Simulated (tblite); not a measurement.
**Geometry relaxation, with input and output: C₃H₉F₂PSi (part 1 of 2)**

- system: C₃H₉F₂PSi, SMILES C[Si](C)(C)P(F)F
- method: GFN2-xTB geometry optimisation, gas phase (tblite 0.8.0)

It belongs to a series of runs on one base structure; here: PH2 replaced by SiMe3.

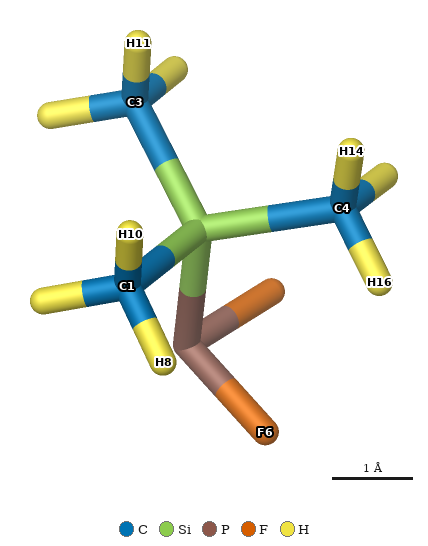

Figure 1. The input geometry (stick view, seen at a tilt; atoms are numbered from 1 in the order of the input).

### Input
```
{"job": {"kind": "relax", "xc": "GFN2-xTB", "basis": "xTB"}, "charge": 0, "multiplicity": 1}
C     -1.214800    -1.422500    -0.372700
Si    -0.048900    -0.058800     0.100100
C      1.424900    -0.755200     1.039400
C      0.506900     0.908200    -1.390200
P     -1.134400     1.330200     1.497000
F     -2.089800     2.000500     0.425100
F     -0.084200     2.510500     1.490800
H     -2.094500    -1.011400    -0.882600
H     -1.566300    -1.975300     0.507600
H     -0.743300    -2.134400    -1.041100
H      1.979700    -1.446100     0.404800
H      2.091600     0.042800     1.353400
H      1.091200    -1.295500     1.939600
H      1.049500     0.255100    -2.086300
H      1.174300     1.727100    -1.096600
H     -0.349500     1.333700    -1.899600
```

The first line tells a small driver script what to run in tblite; the rest is the geometry in Å.

Run as:
```bash
OMP_NUM_THREADS=1 python <driver script> task.json out
```

### What the program printed
```
step      E/eV     max force
  0    -674.50436    2.272
  1    -674.62232    0.898
  2    -674.64644    0.585
  3    -674.66359    0.448
  4    -674.67730    0.376
  5    -674.68652    0.291
  6    -674.69089    0.248
  7    -674.69364    0.215
  8    -674.69571    0.138
  9    -674.69691    0.157
 10    -674.69776    0.126
 11    -674.69843    0.063
 12    -674.69885    0.043
 13    -674.69908    0.035
 14    -674.69923    0.034
 15    -674.69939    0.041
 16    -674.69959    0.036
 17    -674.69983    0.056
 18    -674.70008    0.058
 19    -674.70028    0.039
 20    -674.70042    0.033
 21    -674.70054    0.028
 22    -674.70066    0.033
 23    -674.70078    0.039
 24    -674.70088    0.034
 25    -674.70095    0.021
 26    -674.70102    0.027
 27    -674.70113    0.035
 28    -674.70125    0.035
 29    -674.70134    0.020
 30    -674.70137    0.009
```

### Trajectory as extended XYZ (Å, eV, eV/Å), 31 frames, from step=0 to step=30
```
16
Properties=species:S:1:pos:R:3:forces:R:3 step=0 energy=-674.50436
C    -1.2148   -1.4225   -0.3727   -1.0160  -0.6760  -0.0870
Si   -0.0489   -0.0588    0.1001    0.4160   0.0380   0.3480
C     1.4249   -0.7552    1.0394    0.1510  -0.3500   0.4780
C     0.5069    0.9082   -1.3902    0.6840   0.3220  -0.7540
P    -1.1344    1.3302    1.4970   -0.6900  -1.3140   1.7200
F    -2.0898    2.0005    0.4251   -0.7330   0.5890  -0.9950
F    -0.0842    2.5105    1.4908    0.9980   1.0830  -0.1320
H    -2.0945   -1.0114   -0.8826    0.1800  -0.2380   0.1320
H    -1.5663   -1.9753    0.5076    0.0540   0.1430  -0.3050
H    -0.7433   -2.1344   -1.0411   -0.0400  -0.0250  -0.0160
H     1.9797   -1.4461    0.4048   -0.0130   0.0890   0.2190
H     2.0916    0.0428    1.3534    0.0720  -0.1120   0.0360
H     1.0912   -1.2955    1.9396    0.2580   0.1890  -0.3810
H     1.0495    0.2551   -2.0863   -0.1670   0.3560   0.0890
H     1.1743    1.7271   -1.0966   -0.1790  -0.1880  -0.1810
H    -0.3495    1.3337   -1.8996    0.0230   0.0930  -0.1690
16
Properties=species:S:1:pos:R:3:forces:R:3 step=1 energy=-674.62232
C    -1.2293   -1.4321   -0.3740   -0.2090  -0.2010  -0.0750
Si   -0.0430   -0.0582    0.1051    0.1460  -0.0940  -0.0180
C     1.4270   -0.7602    1.0462    0.2120  -0.0730   0.1630
C     0.5166    0.9128   -1.4010    0.0780   0.1680  -0.2380
P    -1.1442    1.3114    1.5215   -0.4550   0.1060   0.7670
F    -2.1003    2.0089    0.4109   -0.1740   0.0550  -0.2450
F    -0.0700    2.5260    1.4889    0.2710   0.1800  -0.0170
H    -2.0919   -1.0148   -0.8807   -0.1270  -0.1320  -0.0290
H    -1.5655   -1.9733    0.5032   -0.1080  -0.0790  -0.0280
H    -0.7438   -2.1348   -1.0413   -0.0760  -0.0630  -0.0280
H     1.9795   -1.4449    0.4079    0.0410   0.0140   0.1740
H     2.0926    0.0412    1.3539    0.0830  -0.1130   0.0600
H     1.0949   -1.2928    1.9342    0.1540  -0.0200  -0.0340
H     1.0471    0.2602   -2.0851    0.0440   0.1350  -0.1670
H     1.1718    1.7244   -1.0992    0.0250   0.0460  -0.1420
H    -0.3492    1.3351   -1.9020    0.0950   0.0710  -0.1430
16
Properties=species:S:1:pos:R:3:forces:R:3 step=2 energy=-674.64644
C    -1.2346   -1.4369   -0.3755   -0.0180  -0.0390  -0.0290
Si   -0.0396   -0.0600    0.1052    0.0050  -0.0450  -0.0170
C     1.4313   -0.7621    1.0500    0.1060   0.0120   0.0390
C     0.5190    0.9164   -1.4065   -0.0210   0.0480  -0.0540
P    -1.1538    1.3117    1.5384   -0.2740   0.4000   0.3280
F    -2.1046    2.0108    0.4049   -0.0220  -0.0880  -0.0120
F    -0.0635    2.5309    1.4884    0.0510  -0.0660   0.0310
H    -2.0941   -1.0177   -0.8811   -0.1770  -0.1090  -0.0590
H    -1.5675   -1.9746    0.5023   -0.1340  -0.1210   0.0170
H    -0.7453   -2.1360   -1.0419   -0.0770  -0.0970  -0.0490
H     1.9802   -1.4445    0.4115    0.1010  -0.0500   0.1170
H     2.0943    0.0389    1.3551    0.1340  -0.0560   0.0890
H     1.0982   -1.2929    1.9330    0.1140  -0.0860   0.0880
H     1.0478    0.2633   -2.0881    0.0780   0.0950  -0.2050
H     1.1720    1.7250   -1.1022    0.0740   0.1120  -0.1260
H    -0.3473    1.3365   -1.9050    0.0600   0.0900  -0.1580
16
Properties=species:S:1:pos:R:3:forces:R:3 step=3 energy=-674.66359
C    -1.2390   -1.4409   -0.3770    0.0500   0.0450   0.0070
Si   -0.0374   -0.0618    0.1054   -0.1150   0.0320   0.0360
C     1.4360   -0.7631    1.0533    0.0150   0.0430  -0.0120
C     0.5207    0.9197   -1.4115   -0.0510  -0.0210   0.0470
P    -1.1659    1.3196    1.5566   -0.0820   0.4400  -0.0270
F    -2.1081    2.0103    0.4004    0.0480  -0.1380   0.1190
F    -0.0578    2.5331    1.4888   -0.0780  -0.1730   0.0640
H    -2.0992   -1.0220   -0.8825   -0.1540  -0.1060  -0.0500
H    -1.5716   -1.9779    0.5018   -0.1240  -0.1160   0.0030
H    -0.7480   -2.1390   -1.0434   -0.0840  -0.0980  -0.0450
H     1.9830   -1.4454    0.4164    0.1350  -0.0850   0.0690
H     2.0985    0.0364    1.3579    0.1560  -0.0160   0.1020
H     1.1028   -1.2948    1.9341    0.0930  -0.0990   0.1320
H     1.0497    0.2675   -2.0944    0.0710   0.0880  -0.1830
H     1.1737    1.7278   -1.1068    0.0740   0.1160  -0.1160
H    -0.3450    1.3395   -1.9104    0.0450   0.0900  -0.1460
16
Properties=species:S:1:pos:R:3:forces:R:3 step=4 energy=-674.67730
C    -1.2429   -1.4442   -0.3782    0.0470   0.0620   0.0230
Si   -0.0376   -0.0624    0.1069   -0.1660   0.0860   0.0810
C     1.4403   -0.7636    1.0565   -0.0270   0.0380  -0.0200
C     0.5218    0.9224   -1.4155   -0.0460  -0.0390   0.0750
P    -1.1780    1.3333    1.5726    0.0720   0.2860  -0.2330
F    -2.1110    2.0079    0.3980    0.0500  -0.1050   0.1480
F    -0.0536    2.5327    1.4902   -0.1170  -0.1530   0.0730
H    -2.1061   -1.0281   -0.8844   -0.0950  -0.1060  -0.0230
H    -1.5774   -1.9828    0.5010   -0.0940  -0.0850  -0.0350
H    -0.7520   -2.1434   -1.0454   -0.0910  -0.0650  -0.0170
H     1.9881   -1.4478    0.4220    0.1240  -0.0720   0.0470
H     2.1052    0.0338    1.3623    0.1330  -0.0120   0.0920
H     1.1089   -1.2981    1.9371    0.0820  -0.0740   0.1180
H     1.0525    0.2733   -2.1031    0.0370   0.0930  -0.1180
H     1.1762    1.7321   -1.1133    0.0420   0.0770  -0.1050
H    -0.3421    1.3439   -1.9180    0.0510   0.0710  -0.1070
16
Properties=species:S:1:pos:R:3:forces:R:3 step=5 energy=-674.68652
C    -1.2458   -1.4462   -0.3789    0.0060   0.0380   0.0230
Si   -0.0406   -0.0612    0.1098   -0.1310   0.0890   0.0870
C     1.4434   -0.7636    1.0591   -0.0260   0.0150   0.0000
C     0.5222    0.9241   -1.4178   -0.0250  -0.0210   0.0510
P    -1.1862    1.3476    1.5818    0.1400   0.0340  -0.2530
F    -2.1129    2.0047    0.3981    0.0040  -0.0200   0.0880
F    -0.0518    2.5306    1.4927   -0.0750  -0.0420   0.0560
H    -2.1129   -1.0350   -0.8861   -0.0390  -0.0970   0.0020
H    -1.5836   -1.9880    0.4993   -0.0600  -0.0490  -0.0630
H    -0.7569   -2.1479   -1.0472   -0.0860  -0.0210   0.0150
H     1.9942   -1.4507    0.4274    0.0770  -0.0270   0.0440
H     2.1127    0.0313    1.3673    0.0790  -0.0320   0.0660
H     1.1154   -1.3017    1.9413    0.0760  -0.0280   0.0690
H     1.0551    0.2798   -2.1118   -0.0010   0.0910  -0.0400
H     1.1787    1.7365   -1.1205    0.0020   0.0270  -0.0850
H    -0.3386    1.3486   -1.9258    0.0580   0.0440  -0.0600
16
Properties=species:S:1:pos:R:3:forces:R:3 step=6 energy=-674.69089
C    -1.2474   -1.4467   -0.3788   -0.0280   0.0110   0.0170
Si   -0.0442   -0.0591    0.1127   -0.0510   0.0520   0.0530
C     1.4447   -0.7635    1.0605   -0.0090  -0.0020   0.0210
C     0.5221    0.9248   -1.4183   -0.0080   0.0050   0.0180
P    -1.1880    1.3548    1.5823    0.1250  -0.1370  -0.1640
F    -2.1141    2.0031    0.3994   -0.0380   0.0480   0.0140
F    -0.0519    2.5292    1.4948   -0.0140   0.0560   0.0300
H    -2.1171   -1.0403   -0.8869   -0.0180  -0.0760   0.0100
H    -1.5878   -1.9915    0.4972   -0.0400  -0.0300  -0.0600
H    -0.7610   -2.1505   -1.0478   -0.0670   0.0050   0.0280
H     1.9985   -1.4526    0.4311    0.0330   0.0110   0.0450
H     2.1178    0.0293    1.3711    0.0340  -0.0470   0.0430
H     1.1202   -1.3039    1.9445    0.0680   0.0030   0.0290
H     1.0563    0.2849   -2.1168   -0.0200   0.0740   0.0060
H     1.1799    1.7392   -1.1257   -0.0180   0.0000  -0.0610
H    -0.3358    1.3517   -1.9309    0.0510   0.0280  -0.0300
16
Properties=species:S:1:pos:R:3:forces:R:3 step=7 energy=-674.69364
C    -1.2486   -1.4466   -0.3784   -0.0450  -0.0080   0.0110
Si   -0.0472   -0.0570    0.1153    0.0310  -0.0020  -0.0020
C     1.4452   -0.7633    1.0616    0.0050  -0.0100   0.0320
C     0.5217    0.9252   -1.4180    0.0020   0.0230  -0.0090
P    -1.1863    1.3563    1.5790    0.0770  -0.1890  -0.0670
F    -2.1153    2.0030    0.4006   -0.0520   0.0780  -0.0260
F    -0.0525    2.5293    1.4966    0.0200   0.1010   0.0100
H    -2.1198   -1.0447   -0.8872   -0.0170  -0.0500   0.0080
H    -1.5909   -1.9941    0.4950   -0.0310  -0.0220  -0.0380
H    -0.7645   -2.1518   -1.0475   -0.0400   0.0160   0.0260
H     2.0016   -1.4533    0.4340    0.0010   0.0310   0.0400
H     2.1213    0.0272    1.3740    0.0070  -0.0460   0.0270
H     1.1241   -1.3052    1.9469    0.0540   0.0160   0.0080
H     1.0566    0.2890   -2.1195   -0.0230   0.0460   0.0250
H     1.1803    1.7407   -1.1297   -0.0200  -0.0050  -0.0330
H    -0.3332    1.3540   -1.9342    0.0310   0.0210  -0.0140
16
Properties=species:S:1:pos:R:3:forces:R:3 step=8 energy=-674.69571
C    -1.2500   -1.4463   -0.3778   -0.0450  -0.0170   0.0060
Si   -0.0489   -0.0555    0.1169    0.0930  -0.0570  -0.0640
C     1.4454   -0.7633    1.0629    0.0150  -0.0100   0.0340
C     0.5212    0.9258   -1.4176    0.0070   0.0330  -0.0270
P    -1.1830    1.3538    1.5741    0.0240  -0.1360   0.0030
F    -2.1169    2.0044    0.4015   -0.0350   0.0700  -0.0250
F    -0.0530    2.5311    1.4982    0.0170   0.0880  -0.0020
H    -2.1221   -1.0487   -0.8873   -0.0270  -0.0190   0.0010
H    -1.5938   -1.9964    0.4927   -0.0260  -0.0190  -0.0050
H    -0.7678   -2.1523   -1.0468   -0.0130   0.0140   0.0150
H     2.0038   -1.4533    0.4368   -0.0140   0.0320   0.0260
H     2.1239    0.0249    1.3766   -0.0060  -0.0300   0.0180
H     1.1278   -1.3057    1.9490    0.0330   0.0160   0.0060
H     1.0564    0.2928   -2.1208   -0.0140   0.0120   0.0240
H     1.1802    1.7417   -1.1331   -0.0110   0.0050  -0.0050
H    -0.3308    1.3561   -1.9368    0.0030   0.0190  -0.0040
16
Properties=species:S:1:pos:R:3:forces:R:3 step=9 energy=-674.69691
C    -1.2514   -1.4463   -0.3773   -0.0330  -0.0180   0.0020
Si   -0.0483   -0.0557    0.1166    0.1000  -0.0780  -0.0920
C     1.4457   -0.7634    1.0641    0.0180  -0.0070   0.0260
C     0.5209    0.9266   -1.4176    0.0070   0.0310  -0.0320
P    -1.1803    1.3501    1.5706   -0.0020  -0.0430   0.0160
F    -2.1182    2.0063    0.4018   -0.0040   0.0400   0.0020
F    -0.0533    2.5334    1.4992   -0.0110   0.0410  -0.0040
H    -2.1240   -1.0513   -0.8873   -0.0320   0.0020  -0.0020
H    -1.5959   -1.9982    0.4914   -0.0230  -0.0160   0.0170
H    -0.7700   -2.1524   -1.0461    0.0010   0.0060   0.0030
H     2.0048   -1.4527    0.4387   -0.0100   0.0180   0.0120
H     2.1253    0.0231    1.3785   -0.0040  -0.0070   0.0160
H     1.1305   -1.3058    1.9505    0.0130   0.0070   0.0150
H     1.0560    0.2951   -2.1211   -0.0010  -0.0110   0.0090
H     1.1799    1.7425   -1.1351   -0.0010   0.0180   0.0140
H    -0.3294    1.3576   -1.9383   -0.0170   0.0180   0.0000
16
Properties=species:S:1:pos:R:3:forces:R:3 step=10 energy=-674.69776
C    -1.2531   -1.4467   -0.3769   -0.0170  -0.0150  -0.0020
Si   -0.0460   -0.0573    0.1146    0.0660  -0.0670  -0.0840
C     1.4463   -0.7635    1.0654    0.0180  -0.0050   0.0160
C     0.5209    0.9278   -1.4183    0.0070   0.0220  -0.0310
P    -1.1785    1.3471    1.5685   -0.0070   0.0290   0.0000
F    -2.1192    2.0083    0.4022    0.0220   0.0100   0.0280
F    -0.0539    2.5357    1.4998   -0.0370  -0.0040  -0.0020
H    -2.1260   -1.0532   -0.8874   -0.0290   0.0140  -0.0010
H    -1.5979   -1.9997    0.4907   -0.0180  -0.0100   0.0260
H    -0.7715   -2.1524   -1.0455    0.0050  -0.0060  -0.0060
H     2.0054   -1.4521    0.4404    0.0040  -0.0010  -0.0010
H     2.1263    0.0218    1.3802    0.0010   0.0140   0.0160
H     1.1327   -1.3058    1.9519   -0.0040  -0.0020   0.0250
H     1.0558    0.2965   -2.1212    0.0110  -0.0200  -0.0100
H     1.1798    1.7434   -1.1363    0.0070   0.0260   0.0220
H    -0.3287    1.3591   -1.9394   -0.0270   0.0160   0.0030
16
Properties=species:S:1:pos:R:3:forces:R:3 step=11 energy=-674.69843
C    -1.2549   -1.4474   -0.3767   -0.0040  -0.0120  -0.0050
Si   -0.0431   -0.0598    0.1116    0.0150  -0.0350  -0.0500
C     1.4472   -0.7638    1.0669    0.0150  -0.0040   0.0050
C     0.5211    0.9292   -1.4197    0.0080   0.0110  -0.0250
P    -1.1775    1.3453    1.5672    0.0010   0.0530  -0.0180
F    -2.1197    2.0101    0.4029    0.0340  -0.0080   0.0380
F    -0.0549    2.5375    1.5003   -0.0470  -0.0280  -0.0010
H    -2.1282   -1.0545   -0.8875   -0.0180   0.0190   0.0040
H    -1.6000   -2.0012    0.4907   -0.0110  -0.0010   0.0240
H    -0.7728   -2.1526   -1.0453    0.0000  -0.0160  -0.0110
H     2.0062   -1.4517    0.4418    0.0190  -0.0180  -0.0060
H     2.1273    0.0209    1.3819    0.0040   0.0270   0.0140
H     1.1345   -1.3059    1.9535   -0.0160  -0.0070   0.0270
H     1.0559    0.2975   -2.1218    0.0180  -0.0170  -0.0260
H     1.1798    1.7447   -1.1369    0.0080   0.0250   0.0230
H    -0.3287    1.3606   -1.9404   -0.0260   0.0120   0.0060
16
Properties=species:S:1:pos:R:3:forces:R:3 step=12 energy=-674.69885
C    -1.2564   -1.4482   -0.3766    0.0020  -0.0100  -0.0060
Si   -0.0408   -0.0621    0.1087   -0.0200  -0.0030  -0.0120
C     1.4482   -0.7642    1.0682    0.0110  -0.0050  -0.0010
C     0.5215    0.9305   -1.4211    0.0090   0.0010  -0.0170
P    -1.1769    1.3449    1.5664    0.0090   0.0300  -0.0200
F    -2.1195    2.0113    0.4040    0.0280  -0.0080   0.0280
F    -0.0562    2.5384    1.5006   -0.0360  -0.0240  -0.0020
H    -2.1301   -1.0552   -0.8874   -0.0050   0.0170   0.0100
H    -1.6016   -2.0023    0.4910   -0.0020   0.0090   0.0150
H    -0.7737   -2.1531   -1.0453   -0.0090  -0.0220  -0.0120
H     2.0071   -1.4517    0.4427    0.0280  -0.0230  -0.0010
H     2.1281    0.0208    1.3834    0.0000   0.0270   0.0100
H     1.1355   -1.3061    1.9551   -0.0180  -0.0040   0.0170
H     1.0563    0.2980   -2.1227    0.0180  -0.0040  -0.0330
H     1.1800    1.7461   -1.1371    0.0030   0.0150   0.0170
H    -0.3290    1.3620   -1.9411   -0.0170   0.0060   0.0090
16
Properties=species:S:1:pos:R:3:forces:R:3 step=13 energy=-674.69908
C    -1.2572   -1.4490   -0.3767    0.0030  -0.0080  -0.0060
Si   -0.0399   -0.0634    0.1069   -0.0250   0.0120   0.0100
C     1.4490   -0.7645    1.0688    0.0060  -0.0050  -0.0040
C     0.5219    0.9312   -1.4223    0.0080  -0.0050  -0.0100
P    -1.1765    1.3450    1.5657    0.0100  -0.0070  -0.0090
F    -2.1189    2.0118    0.4049    0.0150   0.0000   0.0100
F    -0.0575    2.5386    1.5007   -0.0170  -0.0070  -0.0040
H    -2.1312   -1.0553   -0.8872    0.0040   0.0120   0.0130
H    -1.6026   -2.0027    0.4914    0.0030   0.0140   0.0060
H    -0.7744   -2.1539   -1.0456   -0.0170  -0.0230  -0.0100
H     2.0081   -1.4521    0.4433    0.0260  -0.0180   0.0080
H     2.1285    0.0211    1.3844   -0.0070   0.0170   0.0040
H     1.1358   -1.3062    1.9562   -0.0150   0.0030   0.0030
H     1.0569    0.2982   -2.1238    0.0140   0.0100  -0.0310
H     1.1801    1.7471   -1.1368   -0.0040   0.0040   0.0100
H    -0.3296    1.3628   -1.9413   -0.0060   0.0010   0.0100
16
Properties=species:S:1:pos:R:3:forces:R:3 step=14 energy=-674.69923
C    -1.2576   -1.4495   -0.3769    0.0040  -0.0050  -0.0040
Si   -0.0398   -0.0639    0.1060   -0.0120   0.0130   0.0140
C     1.4495   -0.7647    1.0691    0.0010  -0.0030  -0.0050
C     0.5223    0.9315   -1.4232    0.0060  -0.0080  -0.0030
P    -1.1760    1.3449    1.5652    0.0060  -0.0300   0.0040
F    -2.1183    2.0122    0.4056    0.0030   0.0060  -0.0040
F    -0.0586    2.5386    1.5006    0.0000   0.0070  -0.0050
H    -2.1317   -1.0551   -0.8868    0.0080   0.0080   0.0130
H    -1.6030   -2.0026    0.4918    0.0060   0.0150   0.0010
H    -0.7752   -2.1547   -1.0459   -0.0210  -0.0200  -0.0060
H     2.0092   -1.4527    0.4438    0.0210  -0.0090   0.0180
H     2.1285    0.0217    1.3850   -0.0140   0.0060  -0.0010
H     1.1356   -1.3062    1.9569   -0.0100   0.0080  -0.0090
H     1.0575    0.2985   -2.1251    0.0080   0.0210  -0.0250
H     1.1801    1.7477   -1.1365   -0.0080  -0.0060   0.0030
H    -0.3300    1.3633   -1.9412    0.0040  -0.0030   0.0100
16
Properties=species:S:1:pos:R:3:forces:R:3 step=15 energy=-674.69939
C    -1.2579   -1.4502   -0.3772    0.0040   0.0000  -0.0020
Si   -0.0398   -0.0643    0.1053    0.0090   0.0040   0.0090
C     1.4501   -0.7650    1.0693   -0.0050   0.0000  -0.0060
C     0.5228    0.9316   -1.4241    0.0020  -0.0090   0.0040
P    -1.1754    1.3442    1.5646   -0.0010  -0.0390   0.0140
F    -2.1176    2.0126    0.4064   -0.0070   0.0070  -0.0130
F    -0.0598    2.5386    1.5005    0.0130   0.0140  -0.0040
H    -2.1321   -1.0546   -0.8862    0.0090   0.0040   0.0100
H    -1.6034   -2.0022    0.4923    0.0080   0.0130  -0.0020
H    -0.7763   -2.1560   -1.0464   -0.0250  -0.0150  -0.0020
H     2.0107   -1.4535    0.4446    0.0130   0.0020   0.0260
H     2.1283    0.0224    1.3856   -0.0190  -0.0040  -0.0050
H     1.1352   -1.3060    1.9574   -0.0050   0.0130  -0.0180
H     1.0582    0.2992   -2.1268    0.0020   0.0300  -0.0160
H     1.1799    1.7482   -1.1360   -0.0100  -0.0130  -0.0020
H    -0.3303    1.3637   -1.9408    0.0110  -0.0060   0.0080
```

The GFN2-xTB geometry optimisation behind this (16 atoms in its input) took 0.5 s of wall time on one thread of AMD EPYC 7R43, with a peak memory of 0.18 GiB. The host was shared with other jobs.
